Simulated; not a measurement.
Run report: C$_{6}$H$_{11}$Cl$_{4}$Si$_{4}$, single-point calculation

The run: single-point calculation of C$_{6}$H$_{11}$Cl$_{4}$Si$_{4}$, multiplicity 2. Method and program: B3LYP/3-21G, UKS.

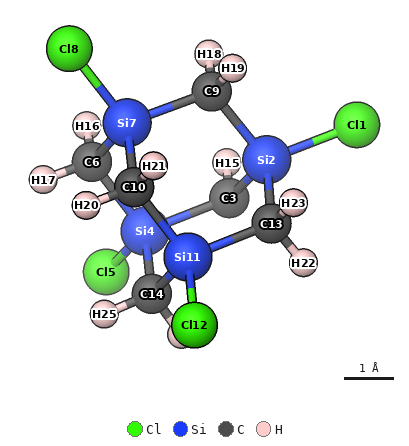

The input geometry (ball-and-stick view, seen at a tilt; atoms are numbered from 1 in the order of the input). Bond lengths as drawn: Cl–Si 2.04 Å, C–H 1.09 Å and C–Si 1.90 Å.

### Key numbers

| quantity | value |
| --- | --- |
| outcome | converged |
| total energy | −3218.139031 hartree |
| basis functions | 182 |
| ⟨S²⟩ | 0.753 |
| SCF solution under orbital rotations | stable |
| hardware | 8 threads of Arm Neoverse V1, 24 GiB of memory available, shared host |
| wall time | 8.7 s (CPU time 62 s) |
| peak memory | 1.6 GiB |

### Input
```yaml
crystal:
  periodic: [false, false, false]
  atoms:
    - symbol: Cl
      position_ang: [-3.958350, 0.104350, 0.009330]
    - symbol: Si
      position_ang: [-1.922420, 0.050410, 0.004260]
    - symbol: C
      position_ang: [-1.217650, 1.720010, -0.573960]
    - symbol: Si
      position_ang: [0.684520, 1.698540, -0.586800]
    - symbol: Cl
      position_ang: [1.409200, 3.497440, -1.208930]
    - symbol: C
      position_ang: [1.266940, 0.311990, -1.751750]
    - symbol: Si
      position_ang: [0.602260, -1.381130, -1.194740]
    - symbol: Cl
      position_ang: [1.239530, -2.844260, -2.460270]
    - symbol: C
      position_ang: [-1.298580, -1.308930, -1.171240]
    - symbol: C
      position_ang: [1.218140, -1.720050, 0.572930]
    - symbol: Si
      position_ang: [0.635310, -0.367820, 1.777430]
    - symbol: Cl
      position_ang: [1.308570, -0.757280, 3.659720]
    - symbol: C
      position_ang: [-1.265970, -0.312810, 1.752480]
    - symbol: C
      position_ang: [1.297410, 1.309620, 1.171540]
    - symbol: H
      position_ang: [-1.591910, 1.954950, -1.568760]
    - symbol: H
      position_ang: [0.940640, 0.521650, -2.768830]
    - symbol: H
      position_ang: [2.354740, 0.289490, -1.785690]
    - symbol: H
      position_ang: [-1.674800, -1.129820, -2.176870]
    - symbol: H
      position_ang: [-1.701880, -2.273770, -0.869010]
    - symbol: H
      position_ang: [2.305040, -1.779710, 0.581360]
    - symbol: H
      position_ang: [0.863020, -2.692720, 0.908640]
    - symbol: H
      position_ang: [-1.623920, 0.444610, 2.447490]
    - symbol: H
      position_ang: [-1.668150, -1.259180, 2.109540]
    - symbol: H
      position_ang: [0.986940, 2.098240, 1.854580]
    - symbol: H
      position_ang: [2.385750, 1.308560, 1.192410]
basis:
  gaussian:
    orbitals: 3-21G.json
    ghost_atoms: [{symbol: H, position_ang: [-1.574370, 2.517640, 0.075150]}]
magnetization:
  spin_polarized: true
  initial_magnetization: 1
hamiltonian:
  xc: {name: B3LYP}
```

Launch command:
```bash
dft run in.yaml --threads 8 --pin off --max-ram 17400MiB --events-out events.jsonl --progress --plain --runs-dir runs
```

### Log
```
Functional definition: B3LYP
  name "B3LYP"
  parameter a0 = 0.2
  parameter ax = 0.72
  parameter ac = 0.81
  exchange = (1 - a0 - ax)*slater_x + ax*b88_x + a0*exact_x
  correlation = (1 - ac)*vwn_rpa_c + ac*lyp_c
2158 factors; integrals over basis functions are off by at most 1.0e-3 eV
mean field evaluation 1: about -87552.3524 eV, gradient 6.2e1 eV
mean field evaluation 2: about -87547.8314 eV, gradient 6.5e1 eV
mean field evaluation 4: about -87569.8679 eV, gradient 2.1e0 eV
mean field evaluation 8: about -87570.0236 eV, gradient 1.4e-1 eV
mean field evaluation 16: about -87570.0238 eV, gradient 1.5e-4 eV
mean field -87570.02375369 eV, -3218.1390158541 hartree, gradient 4.3e-5 eV, S^2 0.753218; 0 other end points of the search recorded, 0 dependent functions left out
reference -87570.02416299 eV, -3218.1390308957 hartree; 86, 85 occupied and 96, 97 virtual orbitals, 2158 factors
Total energy: -87570.02416299 eV, -3218.1390308957 hartree
```
